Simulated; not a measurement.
**CH5GeN: atomisation energy in Python**

How much energy holds CH5GeN together? Aim: an atomisation energy, for CH5GeN, run from a script.

All numbers are computed with the Python package of the program. Level of theory: CCSD(T)/def2-TZVP.

## Step 1: Starting point

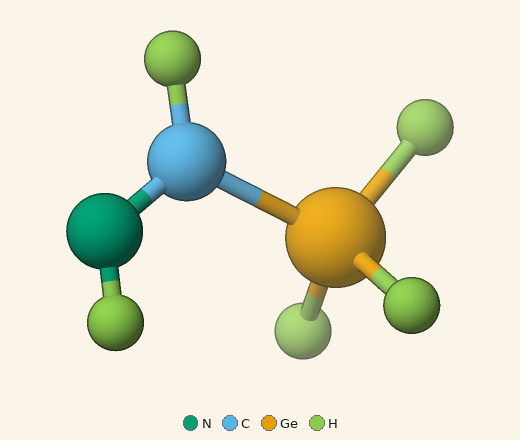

The starting structure, viewed from a chosen angle; nitrogen teal, carbon blue, germanium amber, hydrogen green.

No structure file is read: the coordinates are typed or built in the script.

## Step 2: The script

ch5gen.py reads:

```python
# -*- coding: utf-8 -*-
"""Atomisation energy of CH5GeN at the given geometry."""

from collections import Counter

import dft


def single_point(molecule, charge=0, unpaired=0):
    calc = molecule.calculation().basis(gaussian="def2-TZVP").correlation("ccsd_t")
    if charge:
        calc = calc.charge(charge)
    if unpaired:
        calc = calc.spin("collinear", total=unpaired)
    report = calc.run(threads=1).report
    if report["published_state_doubts"]:
        print("  doubts:", report["published_state_doubts"])
    return report["free_energy_ev"]

GEOMETRY = """
N    -1.41380    0.35670   -1.04220
C    -0.22670    0.60210   -0.79430
Ge    0.61800   -0.33500    0.62610
H    -1.94550   -0.25790   -0.50820
H     0.34380    1.30850   -1.40410
H    -0.06190    0.00330    1.97650
H     0.60610   -1.85940    0.37630
H     2.17210    0.12460    0.71390
"""


def main():
    geometry = dft.Crystal.molecule()
    for line in GEOMETRY.strip().splitlines():
        symbol, *xyz = line.split()
        geometry = geometry.atom(symbol, [float(v) for v in xyz])

    # Hund ground states
    unpaired = {"N": 3, "C": 2, "Ge": 2, "H": 1}
    counts = Counter(site.symbol for site in geometry.cartesian_sites)
    atom_energy = {s: single_point(dft.Crystal.molecule().atom(s, (0, 0, 0)), 0, unpaired[s]) for s in counts}
    whole = single_point(geometry, 0, 0)
    for s, e in atom_energy.items():
        print(f"{s:2s} x{counts[s]}  {e:14.5f} eV")
    print(f"CH5GeN: {whole:.5f} eV")
    split = sum(counts[s] * e for s, e in atom_energy.items()) - whole
    print(f"atomisation energy (no zero-point term): {split:.3f} eV, {split / sum(counts.values()):.3f} eV an atom")


if __name__ == "__main__":
    main()
```

## Step 3: The calls as engine input

The package turns the script's settings into the engine's input (first run):

```yaml
crystal:
  periodic: [false, false, false]
  atoms:
    - { symbol: "N", position_ang: [0.0, 0.0, 0.0] }
basis:
  gaussian:
    orbitals: def2-TZVP
magnetization:
  spin_polarized: true
  initial_magnetization: 3.0
correlation:
  method: ccsd_t
```

## Step 4: Launch

The run is started by

```sh
python ch5gen.py
```

Standard output:

```text
N  x1     -1483.45433 eV
C  x1     -1028.07419 eV
Ge x1    -56477.67202 eV
H  x5       -13.60052 eV
CH5GeN: -59082.49687 eV
atomisation energy (no zero-point term): 25.294 eV, 3.162 eV an atom
```

Run time: 45 s. Hardware: 1 thread of Arm Neoverse V1, shared host; peak memory 0.92 GiB.

## Step 5: Inputs of later runs

The engine's inputs for some of the other runs:

Run 3, against run 1:

```diff
@@ -4 +4 @@
-    - { symbol: "N", position_ang: [0.0, 0.0, 0.0] }
+    - { symbol: Ge, position_ang: [0.0, 0.0, 0.0] }
@@ -10 +10 @@
-  initial_magnetization: 3.0
+  initial_magnetization: 2.0
```

Run 4, against run 1:

```diff
@@ -4 +4 @@
-    - { symbol: "N", position_ang: [0.0, 0.0, 0.0] }
+    - { symbol: H, position_ang: [0.0, 0.0, 0.0] }
@@ -10 +10 @@
-  initial_magnetization: 3.0
+  initial_magnetization: 1.0
```

Run 5, against run 1:

```diff
@@ -4 +4,8 @@
-    - { symbol: "N", position_ang: [0.0, 0.0, 0.0] }
+    - { symbol: "N", position_ang: [-1.4138, 0.3567, -1.0422] }
+    - { symbol: C, position_ang: [-0.2267, 0.6021, -0.7943] }
+    - { symbol: Ge, position_ang: [0.618, -0.335, 0.6261] }
+    - { symbol: H, position_ang: [-1.9455, -0.2579, -0.5082] }
+    - { symbol: H, position_ang: [0.3438, 1.3085, -1.4041] }
+    - { symbol: H, position_ang: [-0.0619, 0.0033, 1.9765] }
+    - { symbol: H, position_ang: [0.6061, -1.8594, 0.3763] }
+    - { symbol: H, position_ang: [2.1721, 0.1246, 0.7139] }
@@ -8,3 +14,0 @@
-magnetization:
-  spin_polarized: true
-  initial_magnetization: 3.0
```

## Step 6: What each run gave

One row for each of the 5 runs:

```tsv
run	system	unpaired or total moment	energy (eV)	<S²>	iterations in all	CPU time (s)
1	N	3	-1483.4543	3.76	14	0.27
2	C	2	-1028.0742	2.01	68	0.26
3	Ge	2	-56477.6720	2.01	82	1.2
4	H	1	-13.6005	0.75	13	0.07
5	CH5GeN	not set	-59082.4969	0.00	23	42
```

Totals carry meaning only in balanced differences at one level of theory.

## Step 7: Outcome

| quantity | value |
| --- | --- |
| atomisation energy, no zero point | 25.294 eV |
| runs compared | 5 |

In words: Zero-point motion and spin-orbit terms of the atoms are left out, and both would lower it. 25.294 eV from the electronic energies, without the zero-point term. The geometry is a force-field or estimated start, not a minimum of this method, and the basis set is short of its limit. All parts are taken at fixed geometry, without zero-point energy.
